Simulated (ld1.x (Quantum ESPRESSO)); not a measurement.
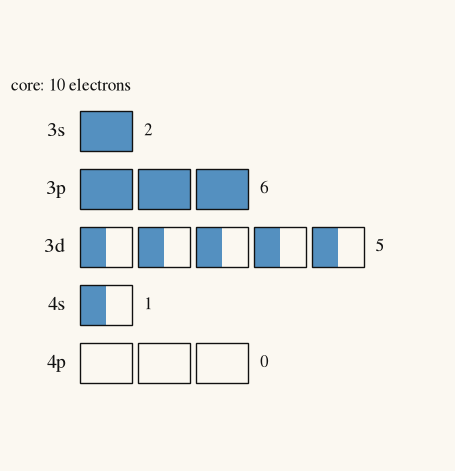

The valence shells of the reference configuration: a box for each of the 2l + 1 orbitals, shaded by the share of the shell that is filled, with the electron count at the right.

**Run report: Mn, pseudopotential generation (part 1 of 2)**

- system: manganese (Mn, Z = 25), core [Ne], reference valence 3s2 3p6 3d5 4s1 4p0 (an ion of charge +1), valence charge 15.
- method: PAW potential, Wu–Cohen, non-relativistic, made with ld1.x (Quantum ESPRESSO) 7.5

## Results in brief

- outcome: generated
- cutoffs needed: 40 Ry and 70 Ry (the cutoffs, on a coarse ladder, from which the occupation-weighted sum of valence levels, in a spherical-Bessel basis at the reference potential, stays within 10 and 1 mRy of its value at 400 Ry); ghost states and empty shells don't enter this sum
- ghost test: no ghost state below the valence levels in the s, p, d, f channels (spherical-Bessel basis up to 400 Ry, 20 bohr box)
- configuration tests: 2 of 7 tests not solved
- lowest eigenvalue of the overlap operator S in a Bessel basis (separate test): 0.12 (p channel)
- density cutoff estimated by the generator: 343 Ry
- largest excitation error among the tests solved: -12 meV (all-electron minus pseudo) for 3s2 3p6 3d6 4s0 4p0
- range over which the phases arctan(r u′/u) at the test radius agree within 0.05 rad (a looser test near the poles than one of phase shifts): s: up to about 4.8 Ry; p: over the whole range computed; d: over the whole range computed; f: over the whole range computed
- hardware: 1 CPU thread, shared host
- wall time: 1.5 s

## The input
```
 &input
   title='Mn', zed=25., rel=0, dft='WC', iswitch=3,
   config='[Ar] 3d5 4s1 4p0 4f-2',
   nld=4, rlderiv=2.55, eminld=-9.0, emaxld=5.0, deld=0.04
 /
 &inputp
   pseudotype=3, lpaw=.true., tm=.true., lloc=-1, rcloc=2.05,
   nlcc=.true., rcore=1.35,
   which_augfun='PSQ', rmatch_augfun_nc=.true.,
   file_pseudopw='Mn.UPF', file_wfcaegen='ae.wfc', file_wfcncgen='nc.wfc', file_beta='beta', file_chi='chi', file_wfcusgen='us.wfc'
 /
8
3S  1  0   2.00   0.00  1.20  1.50  0.0
4S  2  0   1.00   0.00  1.20  1.50  0.0
3P  2  1   6.00   0.00  1.25  1.50  0.0
4P  3  1   0.00   0.00  1.25  1.50  0.0
3D  3  2   5.00   0.00  1.55  2.10  0.0
3D  3  2   0.00  -0.65  1.55  2.10  0.0
4F  4  3  -2.00   0.35  1.50  2.36  0.0
4F  4  3  -2.00   2.85  1.50  2.36  0.0
 &test
   configts(1)='3s2 3p6 3d5 4s1 4p0'
 /
```

## Input of the test run
```
 &input
   title='Mn', zed=25., rel=0, dft='WC', iswitch=2,
   config='[Ar] 3d5 4s1 4p0 4f-2'
 /
 &test
   file_pseudo='Mn.UPF', nconf=8,
   configts(1)='3s2 3p6 3d5 4s1 4p0',
   configts(2)='3s2 3p6 3d5 4s2 4p0',
   configts(3)='3s2 3p6 3d5 4s0 4p0',
   configts(4)='3s2 3p6 3d4 4s0 4p0',
   configts(5)='3s2 3p6 3d5 4s0 4p2',
   configts(6)='3s2 3p6 3d6 4s0 4p0',
   configts(7)='3s2 3p6 3d5 4s1.5 4p0',
   configts(8)='3s2 3p6 3d6 4s1 4p0'
 /
```

Launched with:
```bash
ld1.x < Mn.in > Mn.out
```

## Log
```
     Program LD1 v.7.5
     --------------------------- All-electron run ----------------------------

     Mn

     atomic number is 25.00
     dft =WC   lsd =0 sic =0 latt =0  beta=0.20 tr2=1.0E-14
     Exchange-correlation= WC
                           (   1   4  11   4   0   0   0)
     mesh =1187 r(mesh) = 100.09544 a.u. xmin = -7.00 dx = 0.01250
     1 Ry =  13.60569312 eV

     n l     nl                  e(Ry)          e(Ha)          e(eV)
     1 0     1S 1( 2.00)      -468.9289      -234.4645     -6380.1031
     2 0     2S 1( 2.00)       -54.4218       -27.2109      -740.4458
     2 1     2P 1( 6.00)       -46.7603       -23.3802      -636.2069
     3 0     3S 1( 2.00)        -6.7756        -3.3878       -92.1861
     3 1     3P 1( 6.00)        -4.5881        -2.2940       -62.4239
     3 2     3D 1( 5.00)        -1.1138        -0.5569       -15.1541
     4 0     4S 1( 1.00)        -0.8620        -0.4310       -11.7283
     4 1     4P 1( 0.00)        -0.5232        -0.2616        -7.1183

     final scf error:  6.5E-15 reached in  27 iterations

     Etot =   -2299.710150 Ry,   -1149.855075 Ha,  -31289.150568 eV

     Ekin =    2297.860215 Ry,    1148.930107 Ha,   31263.980923 eV
     Encl =   -5451.606718 Ry,   -2725.803359 Ha,  -74172.888031 eV
     Eh   =     955.960125 Ry,     477.980063 Ha,   13006.500101 eV
     Exc  =    -101.923772 Ry,     -50.961886 Ha,   -1386.743562 eV

     normalization and overlap integrals

     s(1S/1S) =  1.000000  <r> =   0.0616  <r2> =    0.0051  r(max) =   0.0405
     s(2S/2S) =  1.000000  <r> =   0.2826  <r2> =    0.0943  r(max) =   0.2360
     s(2P/2P) =  1.000000  <r> =   0.2483  <r2> =    0.0758  r(max) =   0.1885
     s(3S/3S) =  1.000000  <r> =   0.8609  <r2> =    0.8558  r(max) =   0.7454
     s(3P/3P) =  1.000000  <r> =   0.9081  <r2> =    0.9730  r(max) =   0.7547
     s(3D/3D) =  1.000000  <r> =   1.1789  <r2> =    1.8326  r(max) =   0.7547
     s(4S/4S) =  1.000000  <r> =   2.8163  <r2> =    9.0678  r(max) =   2.3836
     s(4P/4P) =  1.000000  <r> =   3.5338  <r2> =   14.4042  r(max) =   2.9114

     ------------------------ End of All-electron run ------------------------

     --------------------- Generating PAW atomic setup --------------------

      Generating local potential from pseudized AE potential:
      Matching radius rcloc =   2.0500

      Local pseudo, rcloc= 2.026 Estimated cut-off energy=     5.73 Ry

      Computing core charge for nlcc:

       r > 1.36 : true rho core
       r < 1.36 : rho core = a sin(br)/r    a=   0.00  b=   2.19

      Integrated core pseudo-charge :   0.00
      Wfc-us  3S rcutus= 1.501  Estimated cut-off energy=    24.32 Ry
      Wfc-us  4S rcutus= 1.501  Estimated cut-off energy=    50.13 Ry
      Wfc-us  3P rcutus= 1.501  Estimated cut-off energy=    37.41 Ry
      Wfc-us  4P rcutus= 1.501  Estimated cut-off energy=    70.25 Ry
      Wfc-us  3D rcutus= 2.077  Estimated cut-off energy=    27.32 Ry
      Wfc-us  3D rcutus= 2.077  Estimated cut-off energy=    41.41 Ry
      Wfc-us  4F rcutus= 2.354  Estimated cut-off energy=    25.60 Ry
      Wfc-us  4F rcutus= 2.354  Estimated cut-off energy=    29.02 Ry

     Required augmentation: PSQ   radius:    2.360000

     Q pseudized with Bessel functions
     Expected ecutrho=     342.5279 due to l1=  2   l2=  3

     Estimated PAW energy = -283.111115 Ryd

     The PAW screened D coefficients
    -2.95412    -0.00436     0.00000     0.00000     0.00000     0.00000
     0.00000     0.00000
    -0.00436    -0.37818     0.00000     0.00000     0.00000     0.00000
     0.00000     0.00000
     0.00000     0.00000    -4.70886    -1.10739     0.00000     0.00000
     0.00000     0.00000
     0.00000     0.00000    -1.10739    -0.93784     0.00000     0.00000
     0.00000     0.00000
     0.00000     0.00000     0.00000     0.00000    -1.48502    -0.81508
     0.00000     0.00000
     0.00000     0.00000     0.00000     0.00000    -0.81508    -0.50462
     0.00000     0.00000
     0.00000     0.00000     0.00000     0.00000     0.00000     0.00000
    -0.01698    -0.02770
     0.00000     0.00000     0.00000     0.00000     0.00000     0.00000
    -0.02770    -0.01077

     The PAW descreened D coefficients (US)
    -3.32638    -1.69628     0.00000     0.00000     0.00000     0.00000
     0.00000     0.00000
    -1.69628    -1.72465     0.00000     0.00000     0.00000     0.00000
     0.00000     0.00000
     0.00000     0.00000    -2.49008    -1.42125     0.00000     0.00000
     0.00000     0.00000
     0.00000     0.00000    -1.42125    -1.58946     0.00000     0.00000
     0.00000     0.00000
     0.00000     0.00000     0.00000     0.00000     2.28952     1.32993
     0.00000     0.00000
     0.00000     0.00000     0.00000     0.00000     1.32993     0.33707
     0.00000     0.00000
     0.00000     0.00000     0.00000     0.00000     0.00000     0.00000
    -0.01447    -0.01988
     0.00000     0.00000     0.00000     0.00000     0.00000     0.00000
    -0.01988     0.04033

     ------------------- End of pseudopotential generation -------------------

     --------------------------- All-electron run ----------------------------

     Mn

     atomic number is 25.00
     dft = SLA  PW   WCX  PBC   lsd =0 sic =0 latt =0  beta=0.20 tr2=1.0E-14
     Exchange-correlation=  SLA  PW   WCX  PBC
                           (   1   4  11   4   0   0   0)
     mesh =1187 r(mesh) = 100.09544 a.u. xmin = -7.00 dx = 0.01250
     1 Ry =  13.60569312 eV

     n l     nl                  e(Ry)          e(Ha)          e(eV)
     1 0     1S 1( 2.00)      -468.9289      -234.4645     -6380.1031
     2 0     2S 1( 2.00)       -54.4218       -27.2109      -740.4458
     2 1     2P 1( 6.00)       -46.7603       -23.3802      -636.2069
     3 0     3S 1( 2.00)        -6.7756        -3.3878       -92.1861
     3 1     3P 1( 6.00)        -4.5881        -2.2940       -62.4239
     3 2     3D 1( 5.00)        -1.1138        -0.5569       -15.1541
     4 0     4S 1( 1.00)        -0.8620        -0.4310       -11.7283
     4 1     4P 1( 0.00)        -0.5232        -0.2616        -7.1183

     final scf error:  6.5E-15 reached in  27 iterations

     Etot =   -2299.710150 Ry,   -1149.855075 Ha,  -31289.150568 eV

     Ekin =    2297.860215 Ry,    1148.930107 Ha,   31263.980923 eV
     Encl =   -5451.606718 Ry,   -2725.803359 Ha,  -74172.888031 eV
     Eh   =     955.960125 Ry,     477.980063 Ha,   13006.500101 eV
     Exc  =    -101.923772 Ry,     -50.961886 Ha,   -1386.743562 eV

     normalization and overlap integrals

     s(1S/1S) =  1.000000  <r> =   0.0616  <r2> =    0.0051  r(max) =   0.0405
     s(2S/2S) =  1.000000  <r> =   0.2826  <r2> =    0.0943  r(max) =   0.2360
     s(2P/2P) =  1.000000  <r> =   0.2483  <r2> =    0.0758  r(max) =   0.1885
     s(3S/3S) =  1.000000  <r> =   0.8609  <r2> =    0.8558  r(max) =   0.7454
     s(3P/3P) =  1.000000  <r> =   0.9081  <r2> =    0.9730  r(max) =   0.7547
     s(3D/3D) =  1.000000  <r> =   1.1789  <r2> =    1.8326  r(max) =   0.7547
     s(4S/4S) =  1.000000  <r> =   2.8163  <r2> =    9.0678  r(max) =   2.3836
     s(4P/4P) =  1.000000  <r> =   3.5338  <r2> =   14.4042  r(max) =   2.9114

     ------------------------ End of All-electron run ------------------------

     Computing logarithmic derivative in   2.55332
     Computing logarithmic derivative in   2.55332
     Computing the partial wave expansion
     R is outside the sphere for l=    0 j= 0.00
     R is outside the sphere for l=    0 j= 0.00
     R is outside the sphere for l=    1 j= 0.00
     R is outside the sphere for l=    1 j= 0.00
     R is outside the sphere for l=    2 j= 0.00
     R is outside the sphere for l=    2 j= 0.00
     R is outside the sphere for l=    3 j= 0.00
     R is outside the sphere for l=    3 j= 0.00

     ---------------------- Testing the pseudopotential ----------------------

     Mn

     atomic number is 25.00   valence charge is 15.00
     dft = SLA  PW   WCX  PBC   lsd =0 sic =0 latt =0  beta=0.20 tr2=1.0E-14
     mesh =1187 r(mesh) = 100.09544 xmin = -7.00 dx = 0.01250

     n l     nl             e AE (Ry)        e PS (Ry)    De AE-PS (Ry)
     1 0     3S   1( 2.00)       -6.77555       -6.77555        0.00000
     2 1     3P   1( 6.00)       -4.58807       -4.58807        0.00000
     3 2     3D   1( 5.00)       -1.11380       -1.11380       -0.00000
     2 0     4S   1( 1.00)       -0.86201       -0.86201       -0.00000
     3 1     4P   1( 0.00)       -0.52319       -0.52319        0.00000

     eps = 7.7E-16  iter =  1

     Etot =   -2299.710150 Ry,   -1149.855075 Ha,  -31289.150568 eV
     Etotps =  -283.111114 Ry,    -141.555557 Ha,   -3851.922943 eV

     Ekin =     235.799487 Ry,     117.899744 Ha,    3208.215465 eV
     Encl =    -583.218834 Ry,    -291.609417 Ha,   -7935.096482 eV
     Ehrt =     166.232004 Ry,      83.116002 Ha,    2261.701636 eV
     Ecxc =    -101.923772 Ry,     -50.961886 Ha,   -1386.743562 eV
     (Ecc =      -0.000013 Ry,      -0.000007 Ha,      -0.000182 eV)

     ---------------------- End of pseudopotential test ----------------------
```

## Output of the test run (extracts)
```
     ---------------------- Testing the pseudopotential ----------------------

     Mn

     atomic number is 25.00   valence charge is 15.00
     dft =SLA  PW   WCX  PBC   lsd =0 sic =0 latt =0  beta=0.20 tr2=1.0E-14
     mesh =1187 r(mesh) = 100.09544 xmin = -7.00 dx = 0.01250

     n l     nl             e AE (Ry)        e PS (Ry)    De AE-PS (Ry)
     1 0     3S   1( 2.00)       -6.77555       -6.77555        0.00000
     2 1     3P   1( 6.00)       -4.58807       -4.58807       -0.00000
     3 2     3D   1( 5.00)       -1.11380       -1.11380       -0.00000
     2 0     4S   1( 1.00)       -0.86201       -0.86201       -0.00000
     3 1     4P   1( 0.00)       -0.52319       -0.52319       -0.00000

     eps = 7.6E-16  iter =  1

     Etot =   -2299.710150 Ry,   -1149.855075 Ha,  -31289.150569 eV
     Etotps =  -283.111114 Ry,    -141.555557 Ha,   -3851.922943 eV

     Ekin =     235.799487 Ry,     117.899744 Ha,    3208.215465 eV
     Encl =    -583.218834 Ry,    -291.609417 Ha,   -7935.096481 eV
     Ehrt =     166.232004 Ry,      83.116002 Ha,    2261.701636 eV
     Ecxc =    -101.923772 Ry,     -50.961886 Ha,   -1386.743562 eV
     (Ecc =      -0.000013 Ry,      -0.000007 Ha,      -0.000182 eV)

     ---------------------- End of pseudopotential test ----------------------

     ---------------------- Testing the pseudopotential ----------------------

     Mn

     atomic number is 25.00   valence charge is 15.00
     dft =SLA  PW   WCX  PBC   lsd =0 sic =0 latt =0  beta=0.20 tr2=1.0E-14
     mesh =1187 r(mesh) = 100.09544 xmin = -7.00 dx = 0.01250

     n l     nl             e AE (Ry)        e PS (Ry)    De AE-PS (Ry)
     1 0     3S   1( 2.00)       -6.17262       -6.17307        0.00045
     2 1     3P   1( 6.00)       -3.98436       -3.98477        0.00041
     3 2     3D   1( 5.00)       -0.51748       -0.51778        0.00030
     2 0     4S   1( 2.00)       -0.37179       -0.37174       -0.00005
     3 1     4P   1( 0.00)       -0.09984       -0.09983       -0.00001

     eps = 4.2E-15  iter =  9

     Etot =   -2300.322630 Ry,   -1150.161315 Ha,  -31297.483790 eV
     Etotps =  -283.723562 Ry,    -141.861781 Ha,   -3860.255711 eV
     dEtot_ae =      -0.612480 Ry
     dEtot_ps =      -0.612447 Ry,   Delta E=      -0.000033 Ry

     Ekin =     236.390447 Ry,     118.195224 Ha,    3216.255880 eV
     Encl =    -592.718652 Ry,    -296.359326 Ha,   -8064.348092 eV
     Ehrt =     174.886829 Ry,      87.443414 Ha,    2379.456520 eV
     Ecxc =    -102.282185 Ry,     -51.141092 Ha,   -1391.620019 eV
     (Ecc =      -0.000013 Ry,      -0.000007 Ha,      -0.000182 eV)

     ---------------------- End of pseudopotential test ----------------------

     ---------------------- Testing the pseudopotential ----------------------

     Mn

     atomic number is 25.00   valence charge is 15.00
     dft =SLA  PW   WCX  PBC   lsd =0 sic =0 latt =0  beta=0.20 tr2=1.0E-14
     mesh =1187 r(mesh) = 100.09544 xmin = -7.00 dx = 0.01250

     n l     nl             e AE (Ry)        e PS (Ry)    De AE-PS (Ry)
     1 0     3S   1( 2.00)       -7.47408       -7.47337       -0.00071
     2 1     3P   1( 6.00)       -5.28672       -5.28607       -0.00065
     3 2     3D   1( 5.00)       -1.79749       -1.79696       -0.00054
     2 0     4S   1( 0.00)       -1.39570       -1.39584        0.00014
     3 1     4P   1( 0.00)       -1.00119       -1.00127        0.00008

     eps = 8.8E-15  iter =  8

     Etot =   -2298.586215 Ry,   -1149.293107 Ha,  -31273.858653 eV
     Etotps =  -281.987114 Ry,    -140.993557 Ha,   -3836.630132 eV
     dEtot_ae =       1.123935 Ry
     dEtot_ps =       1.124001 Ry,   Delta E=      -0.000066 Ry

     Ekin =     234.680454 Ry,     117.340227 Ha,    3192.990242 eV
     Encl =    -571.952705 Ry,    -285.976353 Ha,   -7781.812992 eV
     Ehrt =     156.851363 Ry,      78.425681 Ha,    2134.071508 eV
     Ecxc =    -101.566225 Ry,     -50.783113 Ha,   -1381.878891 eV
     (Ecc =      -0.000013 Ry,      -0.000007 Ha,      -0.000182 eV)

     ---------------------- End of pseudopotential test ----------------------

     ---------------------- Testing the pseudopotential ----------------------

     Mn

     atomic number is 25.00   valence charge is 15.00
     dft =SLA  PW   WCX  PBC   lsd =0 sic =0 latt =0  beta=0.20 tr2=1.0E-14
     mesh =1187 r(mesh) = 100.09544 xmin = -7.00 dx = 0.01250

     n l     nl             e AE (Ry)        e PS (Ry)    De AE-PS (Ry)
     1 0     3S   1( 2.00)       -8.81063      -11.32624        2.51561  !
     2 1     3P   1( 6.00)       -6.60530       -6.60530        0.00000
     3 2     3D   1( 4.00)       -3.04614       -3.17062        0.12448  !
     2 0     4S   1( 0.00)       -2.17895       -2.17895        0.00000
     3 1     4P   1( 0.00)       -1.70007       -1.70007        0.00000

     eps = 1.3E-15  iter =  6

     Etot =   -2296.182019 Ry,   -1148.091009 Ha,  -31241.147899 eV
     Etotps =  -150.342865 Ry,     -75.171432 Ha,   -2045.518878 eV
     dEtot_ae =       3.528131 Ry
     dEtot_ps =     132.768250 Ry,   Delta E=    -129.240119 Ry

     Ekin =     -74.966765 Ry,     -37.483382 Ha,   -1019.974794 eV
     Encl =       0.000000 Ry,       0.000000 Ha,       0.000000 eV
     Ehrt =       0.000000 Ry,       0.000000 Ha,       0.000000 eV
     Ecxc =     -75.376100 Ry,     -37.688050 Ha,   -1025.544085 eV
     (Ecc =      -0.000013 Ry,      -0.000007 Ha,      -0.000182 eV)

     ---------------------- End of pseudopotential test ----------------------

     ---------------------- Testing the pseudopotential ----------------------

     Mn

     atomic number is 25.00   valence charge is 15.00
     dft =SLA  PW   WCX  PBC   lsd =0 sic =0 latt =0  beta=0.20 tr2=1.0E-14
     mesh =1187 r(mesh) = 100.09544 xmin = -7.00 dx = 0.01250

     n l     nl             e AE (Ry)        e PS (Ry)    De AE-PS (Ry)
     1 0     3S   1( 2.00)       -6.39260       -6.39233       -0.00027
     2 1     3P   1( 6.00)       -4.20453       -4.20430       -0.00023
     3 2     3D   1( 5.00)       -0.72698       -0.72683       -0.00014
     2 0     4S   1( 0.00)       -0.49679       -0.49681        0.00002
     3 1     4P   1( 2.00)       -0.19985       -0.19986        0.00000

     eps = 9.3E-15  iter = 12

     Etot =   -2299.751298 Ry,   -1149.875649 Ha,  -31289.710417 eV
     Etotps =  -283.152263 Ry,    -141.576131 Ha,   -3852.482796 eV
     dEtot_ae =      -0.041148 Ry
     dEtot_ps =      -0.041148 Ry,   Delta E=       0.000000 Ry

     Ekin =     235.880557 Ry,     117.940279 Ha,    3209.318474 eV
     Encl =    -588.720471 Ry,    -294.360236 Ha,   -8009.950068 eV
     Ehrt =     171.800446 Ry,      85.900223 Ha,    2337.464140 eV
     Ecxc =    -102.112794 Ry,     -51.056397 Ha,   -1389.315342 eV
     (Ecc =      -0.000013 Ry,      -0.000007 Ha,      -0.000182 eV)

     ---------------------- End of pseudopotential test ----------------------

     ---------------------- Testing the pseudopotential ----------------------

     Mn

     atomic number is 25.00   valence charge is 15.00
     dft =SLA  PW   WCX  PBC   lsd =0 sic =0 latt =0  beta=0.20 tr2=1.0E-14
     mesh =1187 r(mesh) = 100.09544 xmin = -7.00 dx = 0.01250

     n l     nl             e AE (Ry)        e PS (Ry)    De AE-PS (Ry)
     1 0     3S   1( 2.00)       -6.38396       -6.38280       -0.00116
     2 1     3P   1( 6.00)       -4.20812       -4.20716       -0.00095
     3 2     3D   1( 6.00)       -0.78901       -0.78848       -0.00053
     2 0     4S   1( 0.00)       -0.73737       -0.73817        0.00080
     3 1     4P   1( 0.00)       -0.43506       -0.43552        0.00046

     eps = 8.0E-15  iter = 23

     Etot =   -2299.856678 Ry,   -1149.928339 Ha,  -31291.144185 eV
     Etotps =  -283.256793 Ry,    -141.628397 Ha,   -3853.905006 eV
     dEtot_ae =      -0.146528 Ry
     dEtot_ps =      -0.145679 Ry,   Delta E=      -0.000849 Ry

     Ekin =     235.902889 Ry,     117.951444 Ha,    3209.622310 eV
     Encl =    -588.043532 Ry,    -294.021766 Ha,   -8000.739836 eV
     Ehrt =     171.304523 Ry,      85.652261 Ha,    2330.716768 eV
     Ecxc =    -102.420673 Ry,     -51.210337 Ha,   -1393.504248 eV
     (Ecc =      -0.000013 Ry,      -0.000007 Ha,      -0.000182 eV)

     ---------------------- End of pseudopotential test ----------------------
```

(Continued in part 2.)
